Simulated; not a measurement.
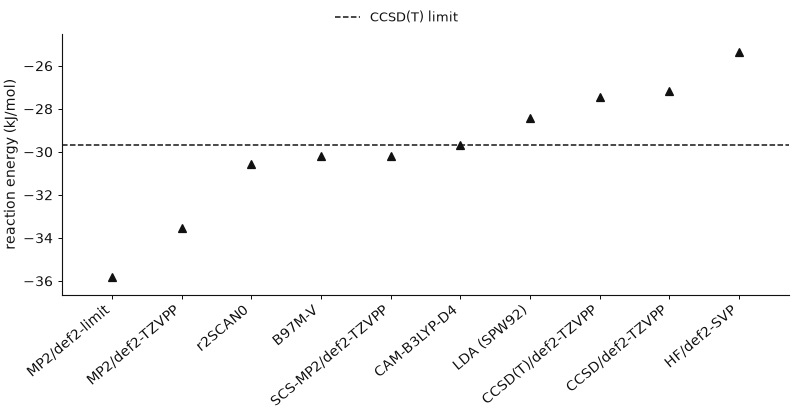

Electronic reaction energy of CH₄BClFGa (FC[B](Cl)[GaH2]) + C₄H₁₀ (CC(C)C) → C₃H₉Ga (C[CH](C)[GaH2]) + C₂H₅BClF (CB(Cl)CF) (SMILES in brackets) at several levels (functionals in def2-TZVPP unless a basis is named), isolated molecules at PBE0-D4 triple-zeta geometries, minima by their frequencies, no zero-point or thermal terms. The line is frozen-core CCSD(T) at the basis limit (MP2 extrapolated from triple and quadruple zeta, plus CCSD(T) less MP2 in a smaller set). No dispersion term is added to r2SCAN0. The distance of MP2/def2-TZVPP, SCS-MP2/def2-TZVPP, CCSD(T)/def2-TZVPP, CCSD/def2-TZVPP and HF/def2-SVP to the limit includes basis error.

Question: Which level comes closest to the line (CCSD(T) limit), and which misses most?

Answer: Closest CAM-B3LYP-D4 (−29.7 kJ/mol), against −29.7 kJ/mol; farthest MP2/def2-limit (−35.8 kJ/mol).

Question: What do zero-point energy and temperature add?

Answer: Zero-point change −6.7 kJ/mol; at 298.15 K and 1 bar the CCSD(T) limit plus thermal terms gives an enthalpy of reaction of −34.8 and a free energy of −45.1 kJ/mol (harmonic PBE0-D4 modes, ideal gas).

Caveats: no scalar relativity up to krypton; outer-core shells are correlated without core-valence functions, which makes the correlated values less sure; one conformer of each flexible molecule.
